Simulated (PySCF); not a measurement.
# C4H6Si: core binding energies at several levels of theory, part 2 of 4

PySCF 2.14.0. Atoms count from 0. The steps go on from the part before.

## Step 4: Core-electron binding energies: PBE0, X2C

What the job is given:

```
{"job": {"kind": "xps", "xc": "PBE0"}, "charge": 0, "multiplicity": 1}
C      2.070587    -1.384348     0.343378
C      1.562216    -0.306234     0.109775
C      0.956718     0.952653    -0.162383
C     -0.376701     1.138508    -0.242533
Si    -1.638162    -0.233593    -0.008472
H      2.517468    -2.339379     0.549913
H      1.644805     1.795175    -0.309206
H     -0.724875     2.155517    -0.457276
H     -1.442852    -1.314153    -1.022129
H     -1.524409    -0.832694     1.355825
H     -3.006795     0.342601    -0.172349
```

Method: delta-SCF UKS PBE0, pcX-2 on the ionised atom, pcseg-1 elsewhere, spin-free X2C.

Output:

```text
ground state, core basis on atom 0 (C), 135 functions
  cycle   1  E = -445.66810184  |g| = 3.13e-01
  cycle   2  E = -445.67367078  |g| = 2.72e-01
  cycle   3  E = -445.69264757  |g| = 5.85e-02
  cycle   4  E = -445.69312014  |g| = 3.92e-02
  cycle   5  E = -445.69351830  |g| = 7.49e-03
  cycle   6  E = -445.69352789  |g| = 4.19e-03
  cycle   7  E = -445.69353239  |g| = 5.05e-04
  cycle   8  E = -445.69353333  |g| = 1.25e-04
  E(ground) = -445.69355030 Eh
hole in C 1s of atom 0
  cycle   1  E = -434.45901062  |g| = 1.51e+00
  cycle   2  E = -433.52988194  |g| = 1.89e+00
  cycle   3  E = -434.88090728  |g| = 5.41e-01
  cycle   4  E = -434.99632819  |g| = 2.70e-01
  cycle   5  E = -435.03666972  |g| = 5.00e-02
  cycle   6  E = -435.03795658  |g| = 2.08e-02
  cycle   7  E = -435.03822696  |g| = 7.60e-03
  cycle   8  E = -435.03831694  |g| = 5.96e-03
  cycle   9  E = -435.03836730  |g| = 3.26e-03
  cycle  10  E = -435.03841691  |g| = 1.09e-03
  cycle  11  E = -435.03841810  |g| = 3.13e-04
  E(ion) = -435.03841957 Eh   <S^2> = 0.8018   hole on atom = 1.000   binding energy = 289.941 eV
ground state, core basis on atom 1 (C), 135 functions
  cycle   1  E = -445.69465729  |g| = 6.20e-02
  cycle   2  E = -445.69415317  |g| = 5.04e-02
  cycle   3  E = -445.69426285  |g| = 4.55e-02
  cycle   4  E = -445.69479096  |g| = 2.55e-03
  cycle   5  E = -445.69479240  |g| = 4.70e-04
  E(ground) = -445.69483332 Eh
hole in C 1s of atom 1
  cycle   1  E = -434.45603342  |g| = 1.52e+00
  cycle   2  E = -433.68018777  |g| = 1.87e+00
  cycle   3  E = -434.83275684  |g| = 6.43e-01
  cycle   4  E = -434.97550741  |g| = 2.77e-01
  cycle   5  E = -435.01393601  |g| = 7.80e-02
  cycle   6  E = -435.01744098  |g| = 2.75e-02
  cycle   7  E = -435.01791735  |g| = 1.05e-02
  cycle   8  E = -435.01807163  |g| = 5.60e-03
  cycle   9  E = -435.01821637  |g| = 3.31e-03
  cycle  10  E = -435.01829496  |g| = 1.02e-03
  cycle  11  E = -435.01829957  |g| = 5.61e-04
  cycle  12  E = -435.01830249  |g| = 3.13e-04
  E(ion) = -435.01832356 Eh   <S^2> = 0.8135   hole on atom = 1.000   binding energy = 290.523 eV
ground state, core basis on atom 2 (C), 135 functions
  cycle   1  E = -445.69203832  |g| = 5.97e-02
  cycle   2  E = -445.69200048  |g| = 2.17e-02
  cycle   3  E = -445.69199812  |g| = 2.16e-02
  cycle   4  E = -445.69210840  |g| = 4.33e-03
  cycle   5  E = -445.69211287  |g| = 3.10e-04
  E(ground) = -445.69208189 Eh
hole in C 1s of atom 2
  cycle   1  E = -434.42903293  |g| = 1.52e+00
  cycle   2  E = -433.62651102  |g| = 1.86e+00
  cycle   3  E = -434.86299740  |g| = 5.17e-01
  cycle   4  E = -434.91071742  |g| = 4.10e-01
  cycle   5  E = -434.99932059  |g| = 6.77e-02
  cycle   6  E = -435.00121644  |g| = 2.49e-02
  cycle   7  E = -435.00159597  |g| = 7.26e-03
  cycle   8  E = -435.00167407  |g| = 3.90e-03
  cycle   9  E = -435.00172981  |g| = 2.46e-03
  cycle  10  E = -435.00177589  |g| = 1.20e-03
  cycle  11  E = -435.00178177  |g| = 4.51e-04
  E(ion) = -435.00173385 Eh   <S^2> = 0.7937   hole on atom = 1.000   binding energy = 290.899 eV
ground state, core basis on atom 3 (C), 135 functions
  cycle   1  E = -445.69165169  |g| = 6.08e-02
  cycle   2  E = -445.69136534  |g| = 3.92e-02
  cycle   3  E = -445.69143992  |g| = 3.55e-02
  cycle   4  E = -445.69177593  |g| = 2.21e-03
  cycle   5  E = -445.69177721  |g| = 6.61e-04
  cycle   6  E = -445.69177793  |g| = 1.58e-04
  E(ground) = -445.69158795 Eh
hole in C 1s of atom 3
  cycle   1  E = -434.45528006  |g| = 1.52e+00
  cycle   2  E = -433.46128630  |g| = 1.95e+00
  cycle   3  E = -434.89281087  |g| = 5.16e-01
  cycle   4  E = -434.94212560  |g| = 4.18e-01
  cycle   5  E = -435.03800023  |g| = 1.28e-01
  cycle   6  E = -435.04601862  |g| = 2.09e-02
  cycle   7  E = -435.04633544  |g| = 5.14e-03
  cycle   8  E = -435.04638780  |g| = 3.08e-03
  cycle   9  E = -435.04641871  |g| = 2.66e-03
  cycle  10  E = -435.04643847  |g| = 8.21e-04
  cycle  11  E = -435.04644033  |g| = 3.39e-04
  E(ion) = -435.04627851 Eh   <S^2> = 0.7909   hole on atom = 1.000   binding energy = 289.674 eV
ground state, core basis on atom 4 (Si), 146 functions
  cycle   1  E = -445.75538647  |g| = 2.08e-01
  cycle   2  E = -445.75540526  |g| = 3.06e-02
  cycle   3  E = -445.75528160  |g| = 3.28e-02
  cycle   4  E = -445.75552384  |g| = 1.06e-02
  cycle   5  E = -445.75555512  |g| = 1.90e-03
  cycle   6  E = -445.75555666  |g| = 5.44e-04
  cycle   7  E = -445.75555621  |g| = 9.96e-05
  E(ground) = -445.75552886 Eh
hole in Si 1s of atom 4
  cycle   1  E = -376.90257254  |g| = 4.38e+00
  cycle   2  E = -377.31073049  |g| = 1.88e+00
  cycle   3  E = -377.78258508  |g| = 5.83e-01
  cycle   4  E = -377.90964875  |g| = 3.45e-01
  cycle   5  E = -377.97210561  |g| = 1.21e-01
  cycle   6  E = -377.97932671  |g| = 4.38e-02
  cycle   7  E = -377.98025665  |g| = 1.41e-02
  cycle   8  E = -377.98035082  |g| = 3.58e-03
  cycle   9  E = -377.98035764  |g| = 5.28e-04
  cycle  10  E = -377.98035793  |g| = 2.43e-04
  E(ion) = -377.98029308 Eh   <S^2> = 0.7519   hole on atom = 1.000   binding energy = 1844.258 eV
hole in Si 2p of atom 4
  cycle   1  E = -441.51253119  |g| = 1.22e+00
  cycle   2  E = -441.53610433  |g| = 9.19e-01
  cycle   3  E = -441.80178512  |g| = 2.48e-01
  cycle   4  E = -441.83007348  |g| = 1.36e-01
  cycle   5  E = -441.83916759  |g| = 4.60e-02
  cycle   6  E = -441.84013702  |g| = 2.21e-02
  cycle   7  E = -441.84038308  |g| = 4.26e-03
  cycle   8  E = -441.84039346  |g| = 9.69e-04
  cycle   9  E = -441.84039354  |g| = 4.21e-04
  E(ion) = -441.84032916 Eh   <S^2> = 0.7529   hole on atom = 1.002   binding energy = 106.538 eV
  2p3/2 = 106.328 eV   2p1/2 = 106.943 eV
```

Wall time 36 s (1 thread of Arm Neoverse V1, shared host); peak memory 0.61 GiB.

Binding energies by hole, beside the orbital energy of the ground state; the difference holds orbital relaxation and, for a density functional, its self-interaction error:

```csv
hole,stands for,environment,ΔSCF (eV; 2p as the shell's mean),−ε (eV),⟨S²⟩
C1s on C0,C0,terminal alkyne carbon,289.94,278.7,0.802
C1s on C1,C1,alkyne carbon,290.52,278.8,0.814
C1s on C2,C2,alkene CH,290.90,279.5,0.794
C1s on C3,C3,alkene CH,289.67,278.8,0.791
Si1s on Si4,Si4,"silicon bonded to C, 3 H",1844.26,1806.5,0.752
Si2p on Si4,Si4,"silicon bonded to C, 3 H",106.53,99.5,0.753
```

With the spin-orbit splitting: Si4 2p3/2 106.33, 2p1/2 106.94 eV. The table gives each 2p level as the mean over the whole 2p shell (two parts 2p3/2, one part 2p1/2), which differs a little from the single hole in the log.

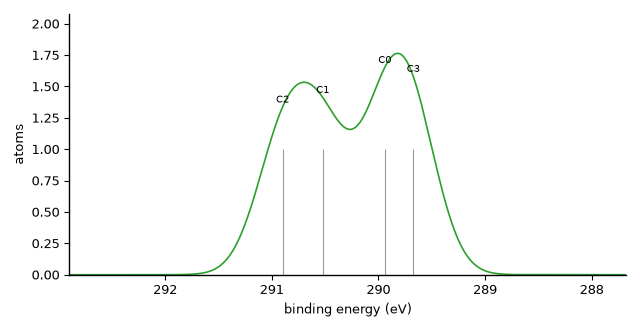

The C1s photoelectron lines, weighted by the number of atoms. Lines are broadened to a width of 0.60 eV (Gaussian).

## Step 5: Core holes by ΔSCF: PBE, X2C

The job, as its differences from that of step 4:

```diff
@@ -1,2 +1,2 @@
-{"job": {"kind": "xps", "xc": "PBE0"}, "charge": 0, "multiplicity": 1}
+{"job": {"kind": "xps", "xc": "PBE"}, "charge": 0, "multiplicity": 1}
 C      2.070587    -1.384348     0.343378
```

Level: delta-SCF UKS PBE, pcX-2 on the ionised atom, pcseg-1 elsewhere, spin-free X2C.

Output:

```text
ground state, core basis on atom 0 (C), 135 functions
  cycle   1  E = -445.60279575  |g| = 4.39e-01
  cycle   2  E = -445.56981980  |g| = 5.47e-01
  cycle   3  E = -445.65389779  |g| = 8.97e-02
  cycle   4  E = -445.65464938  |g| = 6.93e-02
  cycle   5  E = -445.65613311  |g| = 1.10e-02
  cycle   6  E = -445.65614499  |g| = 1.09e-02
  cycle   7  E = -445.65617454  |g| = 7.27e-04
  cycle   8  E = -445.65617512  |g| = 3.50e-04
  E(ground) = -445.65615906 Eh
hole in C 1s of atom 0
  cycle   1  E = -434.43631460  |g| = 1.52e+00
  cycle   2  E = -430.62517597  |g| = 2.59e+00
  cycle   3  E = -434.48046630  |g| = 8.58e-01
  cycle   4  E = -434.75030413  |g| = 7.17e-01
  cycle   5  E = -434.98289974  |g| = 2.61e-01
  cycle   6  E = -435.01198099  |g| = 8.17e-02
  cycle   7  E = -435.01609829  |g| = 2.34e-02
  cycle   8  E = -435.01627312  |g| = 1.69e-02
  cycle   9  E = -435.01642317  |g| = 2.44e-03
  cycle  10  E = -435.01642916  |g| = 9.18e-04
  cycle  11  E = -435.01643013  |g| = 4.55e-04
  E(ion) = -435.01640025 Eh   <S^2> = 0.7803   hole on atom = 1.000   binding energy = 289.523 eV
ground state, core basis on atom 1 (C), 135 functions
  cycle   1  E = -445.65699643  |g| = 7.74e-02
  cycle   2  E = -445.65515315  |g| = 8.93e-02
  cycle   3  E = -445.65524028  |g| = 8.62e-02
  cycle   4  E = -445.65713667  |g| = 1.43e-02
  cycle   5  E = -445.65719876  |g| = 4.17e-03
  cycle   6  E = -445.65720408  |g| = 4.17e-04
  E(ground) = -445.65722465 Eh
hole in C 1s of atom 1
  cycle   1  E = -434.43312506  |g| = 1.53e+00
  cycle   2  E = -429.89797291  |g| = 2.88e+00
  cycle   3  E = -434.36429163  |g| = 8.47e-01
  cycle   4  E = -434.35686194  |g| = 1.05e+00
  cycle   5  E = -434.95046963  |g| = 2.76e-01
  cycle   6  E = -434.96723470  |g| = 2.36e-01
  cycle   7  E = -434.99428946  |g| = 6.81e-02
  cycle   8  E = -434.99688876  |g| = 2.16e-02
  cycle   9  E = -434.99710878  |g| = 4.01e-03
  cycle  10  E = -434.99712735  |g| = 1.71e-03
  cycle  11  E = -434.99713197  |g| = 7.72e-04
  cycle  12  E = -434.99713347  |g| = 4.53e-04
  E(ion) = -434.99713558 Eh   <S^2> = 0.7812   hole on atom = 1.000   binding energy = 290.076 eV
ground state, core basis on atom 2 (C), 135 functions
  cycle   1  E = -445.65440523  |g| = 7.40e-02
  cycle   2  E = -445.65409615  |g| = 3.92e-02
  cycle   3  E = -445.65350271  |g| = 5.96e-02
  cycle   4  E = -445.65442610  |g| = 1.55e-02
  cycle   5  E = -445.65449812  |g| = 2.81e-03
  cycle   6  E = -445.65450000  |g| = 4.09e-04
  E(ground) = -445.65443080 Eh
hole in C 1s of atom 2
  cycle   1  E = -434.40708209  |g| = 1.53e+00
  cycle   2  E = -432.27691675  |g| = 2.46e+00
  cycle   3  E = -434.56372741  |g| = 8.29e-01
  cycle   4  E = -434.54863936  |g| = 7.98e-01
  cycle   5  E = -434.94579207  |g| = 2.21e-01
  cycle   6  E = -434.96877718  |g| = 1.46e-01
  cycle   7  E = -434.97942556  |g| = 3.25e-02
  cycle   8  E = -434.98015622  |g| = 7.86e-03
  cycle   9  E = -434.98019006  |g| = 2.34e-03
  cycle  10  E = -434.98019572  |g| = 9.85e-04
  cycle  11  E = -434.98019784  |g| = 4.44e-04
  E(ion) = -434.98012044 Eh   <S^2> = 0.7724   hole on atom = 1.000   binding energy = 290.463 eV
ground state, core basis on atom 3 (C), 135 functions
  cycle   1  E = -445.65402531  |g| = 7.58e-02
  cycle   2  E = -445.65256559  |g| = 7.58e-02
  cycle   3  E = -445.65263666  |g| = 7.34e-02
  cycle   4  E = -445.65420021  |g| = 9.64e-03
  cycle   5  E = -445.65422507  |g| = 1.72e-03
  cycle   6  E = -445.65422605  |g| = 4.58e-04
  E(ground) = -445.65393972 Eh
hole in C 1s of atom 3
  cycle   1  E = -434.43223355  |g| = 1.53e+00
  cycle   2  E = -432.43073343  |g| = 2.42e+00
  cycle   3  E = -434.67794385  |g| = 7.64e-01
  cycle   4  E = -434.69941424  |g| = 7.12e-01
  cycle   5  E = -434.98641091  |g| = 2.64e-01
  cycle   6  E = -435.02000663  |g| = 6.78e-02
  cycle   7  E = -435.02301947  |g| = 1.22e-02
  cycle   8  E = -435.02309526  |g| = 4.20e-03
  cycle   9  E = -435.02310239  |g| = 2.54e-03
  cycle  10  E = -435.02310678  |g| = 4.90e-04
  E(ion) = -435.02286382 Eh   <S^2> = 0.7749   hole on atom = 1.000   binding energy = 289.286 eV
ground state, core basis on atom 4 (Si), 146 functions
  cycle   1  E = -445.71879736  |g| = 2.67e-01
  cycle   2  E = -445.71873051  |g| = 4.66e-02
  cycle   3  E = -445.71808771  |g| = 6.05e-02
  cycle   4  E = -445.71872237  |g| = 3.17e-02
  cycle   5  E = -445.71901743  |g| = 6.37e-03
  cycle   6  E = -445.71902836  |g| = 2.50e-03
  cycle   7  E = -445.71902795  |g| = 4.77e-04
  E(ground) = -445.71898094 Eh
hole in Si 1s of atom 4
  cycle   1  E = -376.89912986  |g| = 4.42e+00
  cycle   2  E = -375.69983985  |g| = 2.71e+00
  cycle   3  E = -369.34295407  |g| = 2.62e+00
  cycle   4  E = -376.57894664  |g| = 1.33e+00
  cycle   5  E = -377.92593261  |g| = 3.14e-01
  cycle   6  E = -377.81622326  |g| = 5.29e-01
  cycle   7  E = -377.96650794  |g| = 1.86e-01
  cycle   8  E = -377.98517003  |g| = 4.37e-02
  cycle   9  E = -377.98607455  |g| = 1.04e-02
  cycle  10  E = -377.98613543  |g| = 2.75e-03
  cycle  11  E = -377.98613967  |g| = 1.57e-03
  cycle  12  E = -377.98614127  |g| = 3.79e-04
  E(ion) = -377.98604092 Eh   <S^2> = 0.7514   hole on atom = 1.000   binding energy = 1843.107 eV
hole in Si 2p of atom 4
  cycle   1  E = -441.48511402  |g| = 1.23e+00
  cycle   2  E = -440.72304427  |g| = 1.51e+00
  cycle   3  E = -441.51475798  |g| = 6.46e-01
  cycle   4  E = -441.71927152  |g| = 4.09e-01
  cycle   5  E = -441.79609624  |g| = 1.85e-01
  cycle   6  E = -441.80696645  |g| = 1.31e-01
  cycle   7  E = -441.81578547  |g| = 2.16e-02
  cycle   8  E = -441.81604181  |g| = 4.22e-03
  cycle   9  E = -441.81604975  |g| = 1.79e-03
  cycle  10  E = -441.81605201  |g| = 5.19e-04
  cycle  11  E = -441.81605250  |g| = 8.25e-05
  E(ion) = -441.81595629 Eh   <S^2> = 0.7518   hole on atom = 1.002   binding energy = 106.207 eV
  2p3/2 = 105.994 eV   2p1/2 = 106.617 eV
```

It took 20 s on 1 thread of Arm Neoverse V1, shared host; peak memory 0.54 GiB.

Binding energies by hole, beside the orbital energy of the ground state; the difference holds orbital relaxation and, for a density functional, its self-interaction error:

```
       hole  stands for               environment  ΔSCF (eV; 2p as the shell's mean)  −ε (eV)   ⟨S²⟩
  C1s on C0          C0    terminal alkyne carbon                             289.52    269.4  0.780
  C1s on C1          C1             alkyne carbon                             290.08    269.5  0.781
  C1s on C2          C2                 alkene CH                             290.46    270.2  0.772
  C1s on C3          C3                 alkene CH                             289.29    269.5  0.775
Si1s on Si4         Si4  silicon bonded to C, 3 H                            1843.11   1783.4  0.751
Si2p on Si4         Si4  silicon bonded to C, 3 H                             106.20     94.0  0.752
```

With the spin-orbit splitting: Si4 2p3/2 105.99, 2p1/2 106.62 eV. The table gives each 2p level as the mean over the whole 2p shell (two parts 2p3/2, one part 2p1/2), which differs a little from the single hole in the log.

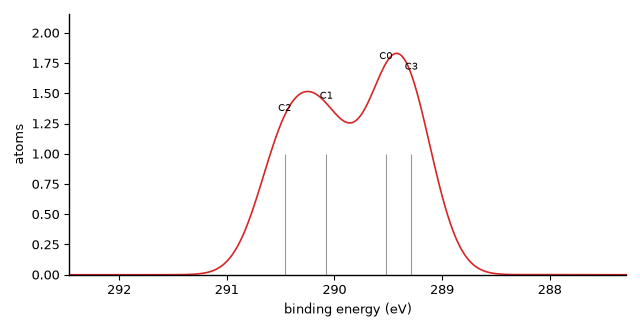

The C1s photoelectron lines, weighted by the number of atoms. Lines are broadened to a width of 0.60 eV (Gaussian).

(Continued in part 3 of 4.)
